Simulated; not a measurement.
**CH4AlBr: geometry relaxation**

System: CH4AlBr.
Method: RKS SPW92 (LDA)/def2-SVP.

The input holds or restrains some coordinates. Figures and captions count atoms from 1; the log counts them from 0 in places.

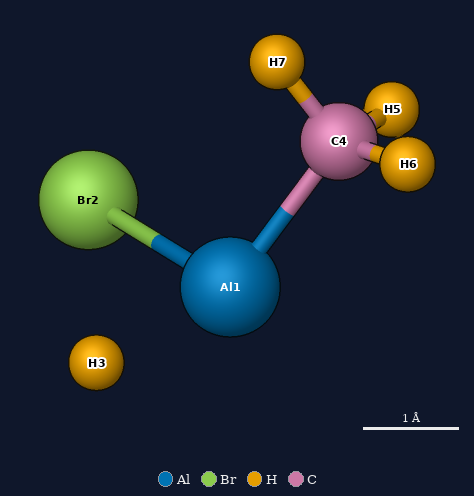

**Figure 1.** The input geometry (ball-and-stick view, seen at a tilt; atoms are numbered from 1 in the order of the input). Sticks mark near contacts. Bond lengths as drawn: Al–Br 2.82 Å, Al–C 1.97 Å and C–H 1.11 Å.

### Summary

- outcome: converged under the restraints of the input
- total energy: −77596.6195 eV
- mean-field energy: −77596.6195 eV
- largest force (length of the vector) at the end, held atoms and coordinates included: 2.156 eV/Å
- hardware: 1 thread of Arm Neoverse V1, 24 GiB of memory available, shared host
- wall time: 5.9 s
- peak memory: 0.12 GiB

### The input
```yaml
crystal:
  periodic: [false, false, false]
  atoms:
    - { symbol: Al, position_ang: [-0.872185, -0.652199, 0.057489] }
    - { symbol: Br, position_ang: [0.848767, -1.855291, -1.819322] }
    - { symbol: H, position_ang: [-0.961642, -2.293251, -1.07404] }
    - { symbol: C, position_ang: [0.093044, 0.968472, 0.638594] }
    - { symbol: H, position_ang: [1.111502, 0.679669, 0.975134] }
    - { symbol: H, position_ang: [-0.423482, 1.507701, 1.45724] }
    - { symbol: H, position_ang: [0.204196, 1.6449, -0.235096] }
basis:
  gaussian: { orbitals: def2-SVP }
hamiltonian:
  xc: lda
output:
  forces: true
relax:
  f_tol: 0.02
  max_steps: 120
  constraints: [{ distance: [1, 2] }, { distance: [0, 1] }, { distance: [0, 2] }]
  escape_saddle: false
```

Command:
```bash
dft run input.yaml --threads 1 --pin off --max-ram 2560MiB --backend cpu --events-out ev --progress --plain --runs-dir out
```

### Output
```
The last accepted step is kept in [file] (removed where the run ends without a failure and the disk answers)
Engine: dft, aarch64-unknown-linux-gnu
Functional definition: SPW92
  exchange = slater_x
  correlation = pw_c
928 factors; their error is unknown
mean field evaluation 1: about -77587.7451 eV, gradient 5.8e1 eV
mean field evaluation 2: about -77561.7813 eV, gradient 9.6e1 eV
mean field evaluation 4: about -77593.4940 eV, gradient 2.4e1 eV
mean field evaluation 8: about -77596.6912 eV, gradient 1.3e-1 eV
mean field evaluation 16: about -77596.6146 eV, gradient 9.4e-4 eV
mean field -77596.61464408 eV, -2851.6229912953 hartree, gradient 5.7e-5 eV, S^2 0.000000; 0 other end points of the search recorded, 0 dependent functions left out
the calculation of the forces begins
reference -77596.61467738 eV, -2851.6229925192 hartree; 29, 29 occupied and 55, 55 virtual orbitals, 928 factors
relax step   1: F+E_penalty+E_count = -77596.61464408 eV  Δ(F+E_penalty+E_count) = +0.000e0 eV  max|allowed force component| = 2.927e-1 eV/Å  Δτ_max = 0.0000 Å  (27 SCF iters, accepted)
  distance Br 1 - H 2 held at 2.006199 Å   reaction = +3.1505e-1 eV/Å
  distance Al 0 - Br 1 held at 2.816296 Å   reaction = +6.8629e-1 eV/Å
  distance Al 0 - H 2 held at 1.995348 Å   reaction = +1.4758e0 eV/Å
these checks for a lower state are left out or cut short: starts, cluster_reference, orbital_swaps, neighbouring_geometries, increment
928 factors; their error is unknown
mean field -77596.61852122 eV, -2851.6231337776 hartree, gradient 6.8e-6 eV, S^2 0.000000; 0 other end points of the search recorded, 0 dependent functions left out
the calculation of the forces begins
reference -77596.61855448 eV, -2851.6231350002 hartree; 29, 29 occupied and 55, 55 virtual orbitals, 928 factors
relax step   2: F+E_penalty+E_count = -77596.61852122 eV  Δ(F+E_penalty+E_count) = -3.877e-3 eV  max|allowed force component| = 1.419e-1 eV/Å  Δτ_max = 0.0145 Å  (31 SCF iters, accepted)
  distance Br 1 - H 2 held at 2.006199 Å   reaction = +3.0946e-1 eV/Å
  distance Al 0 - Br 1 held at 2.816296 Å   reaction = +6.7889e-1 eV/Å
  distance Al 0 - H 2 held at 1.995348 Å   reaction = +1.5623e0 eV/Å
these checks for a lower state are left out or cut short: starts, cluster_reference, orbital_swaps, neighbouring_geometries, increment
928 factors; their error is unknown
mean field evaluation 32: about -77596.6195 eV, gradient 6.9e-6 eV
mean field -77596.61948018 eV, -2851.6231690189 hartree, gradient 6.9e-6 eV, S^2 0.000000; 0 other end points of the search recorded, 0 dependent functions left out
the calculation of the forces begins
reference -77596.61951341 eV, -2851.6231702401 hartree; 29, 29 occupied and 55, 55 virtual orbitals, 928 factors
relax step   3: F+E_penalty+E_count = -77596.61948018 eV  Δ(F+E_penalty+E_count) = -9.590e-4 eV  max|allowed force component| = 1.618e-2 eV/Å  Δτ_max = 0.0148 Å  (31 SCF iters, accepted)
  distance Br 1 - H 2 held at 2.006199 Å   reaction = +3.0947e-1 eV/Å
  distance Al 0 - Br 1 held at 2.816296 Å   reaction = +6.7208e-1 eV/Å
  distance Al 0 - H 2 held at 1.995348 Å   reaction = +1.6298e0 eV/Å
```

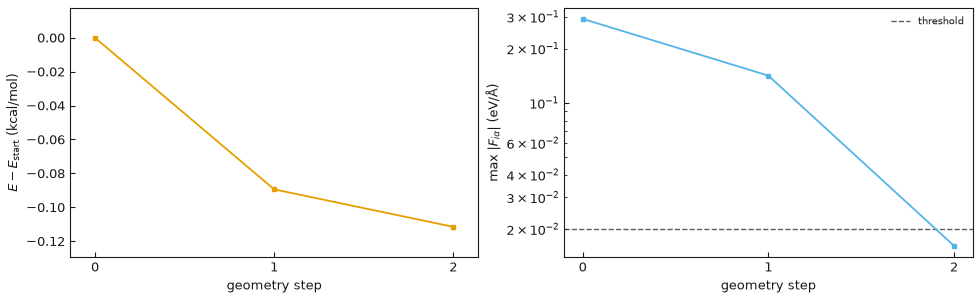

**Figure 2.** Progress of the restrained relaxation, step by step (the first geometry is step 0 here and step 1 in the log).

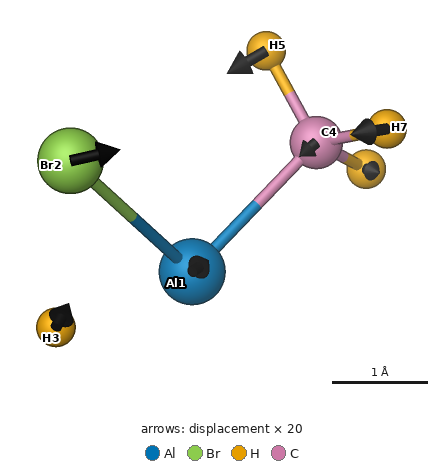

**Figure 3.** The starting structure with the displacements as black arrows, magnified 20 times (ball-and-stick view, seen at a tilt). The two geometries are laid on each other by the best rigid fit. Over 2 geometry steps the energy falls by 0.11 kcal/mol. The largest force component goes from 0.29 to 0.016 eV/Å. Br2 moves most after the best rigid fit: 0.027 Å. By element the largest moves are Br 0.027 Å, H 0.025 Å, Al 0.017 Å, C 0.012 Å. Among the contacts that change: Al1–C4 1.974 → 1.948 Å. (Atoms are counted from 1 in the order of the input.)

```
928 factors; their error is unknown
mean field -77596.61948018 eV, -2851.6231690189 hartree, gradient 6.9e-6 eV, S^2 0.000000; 1 other end points of the search recorded, 0 dependent functions left out
the calculation of the forces begins
reference -77596.61951341 eV, -2851.6231702401 hartree; 29, 29 occupied and 55, 55 virtual orbitals, 928 factors
Total energy: -77596.61951341 eV, -2851.6231702401 hartree
Atom 0 at    -0.870131    -0.640997     0.070119 Å, force     0.342845    -1.626179    -1.374035 eV/Å
Atom 1 at     0.848770    -1.827973    -1.818793 Å, force    -0.688263     0.213838     0.566600 eV/Å
Atom 2 at    -0.952416    -2.282556    -1.061218 Å, force     0.345392     1.409886     0.806446 eV/Å
Atom 3 at     0.088039     0.957760     0.636038 Å, force    -0.016184    -0.004544    -0.001219 eV/Å
Atom 4 at     1.104366     0.656379     0.973289 Å, force     0.002506     0.004519     0.001749 eV/Å
Atom 5 at    -0.425772     1.513494     1.448017 Å, force     0.007944     0.002036    -0.001869 eV/Å
Atom 6 at     0.207343     1.623894    -0.247452 Å, force     0.005759     0.000443     0.002328 eV/Å
Dipole moment:    -0.256508     0.457743     0.481507 e Å
```

### Trajectory as extended XYZ (Å, eV, eV/Å), 3 frames, from step=1 to step=3
```
7
Properties=species:S:1:pos:R:3:forces:R:3 step=1 energy=-77596.61464
Al   -0.8722   -0.6522    0.0575    0.5029  -1.3536  -1.2710
Br    0.8488   -1.8553   -1.8193   -0.6987   0.2204   0.5658
H    -0.9616   -2.2933   -1.0740    0.3626   1.4030   0.8017
C     0.0930    0.9685    0.6386   -0.1538  -0.2927  -0.0701
H     1.1115    0.6797    0.9751    0.0406  -0.0447  -0.0009
H    -0.4235    1.5077    1.4572   -0.0486   0.0339   0.0361
H     0.2042    1.6449   -0.2351   -0.0050   0.0337  -0.0616
7
Properties=species:S:1:pos:R:3:forces:R:3 step=2 energy=-77596.61852
Al   -0.8696   -0.6446    0.0635    0.4108  -1.5073  -1.3282
Br    0.8494   -1.8427   -1.8182   -0.6909   0.2200   0.5657
H    -0.9572   -2.2864   -1.0671    0.3528   1.4066   0.8053
C     0.0911    0.9638    0.6374   -0.0881  -0.1419  -0.0333
H     1.1084    0.6657    0.9729    0.0115  -0.0037  -0.0017
H    -0.4259    1.5093    1.4536   -0.0028   0.0137   0.0052
H     0.2040    1.6350   -0.2421    0.0067   0.0125  -0.0130
7
Properties=species:S:1:pos:R:3:forces:R:3 step=3 energy=-77596.61948
Al   -0.8701   -0.6410    0.0701    0.3428  -1.6262  -1.3740
Br    0.8488   -1.8280   -1.8188   -0.6883   0.2138   0.5666
H    -0.9524   -2.2826   -1.0612    0.3454   1.4099   0.8064
C     0.0880    0.9578    0.6360   -0.0162  -0.0045  -0.0012
H     1.1044    0.6564    0.9733    0.0025   0.0045   0.0017
H    -0.4258    1.5135    1.4480    0.0079   0.0020  -0.0019
H     0.2073    1.6239   -0.2475    0.0058   0.0004   0.0023
```
